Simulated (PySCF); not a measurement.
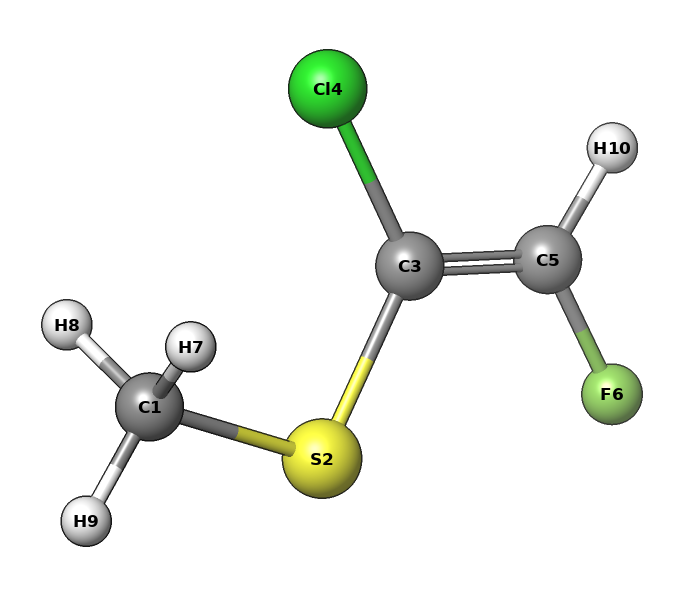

The species has charge +1 and is a spin doublet. The computed structure is the end point of a GFN2-xTB optimisation. No frequency run is at hand to confirm it as a minimum. Method: UKS B3LYP, pcH-1 on C Cl F H S, non-relativistic (PySCF 2.14.0). Fermi-contact and spin-dipolar terms alone, no spin-orbit part.

Which nucleus has the largest dipolar (anisotropic) hyperfine coupling?

Answer. 19F at F6: principal values −177.3, −159.0, 336.3 MHz.

List the isotropic and dipolar parts for the nuclei with the largest dipolar parts, one of each equivalent set. Atoms whose distances differ by more than 0.02 Å in this geometry are listed apart.

| atom | isotope | a_iso (MHz) | dipolar part (MHz) |
| --- | --- | --- | --- |
| F6 | 19F | 83.9 | −177.3, −159.0, 336.3 |
| S2 | 33S | 19.7 | −49.6, −47.0, 96.6 |
| C5 | 13C | 37.6 | −39.9, −38.3, 78.3 |
| Cl4 | 35Cl | 2.1 | −10.7, −10.0, 20.8 |
| H10 | 1H | −34.7 | −17.4, −3.4, 20.8 |
| C3 | 13C | −21.2 | −6.3, −3.3, 9.6 |
| H7 | 1H | 55.9 | −3.3, −1.2, 4.5 |
| H8 | 1H | 54.8 | −3.3, −1.2, 4.5 |

The PySCF run behind this (10 atoms in its input) needed 39 s (wall time) on one thread of Arm Neoverse V1, with a peak memory of 0.69 GiB. The host was shared with other jobs, which can slow a run.
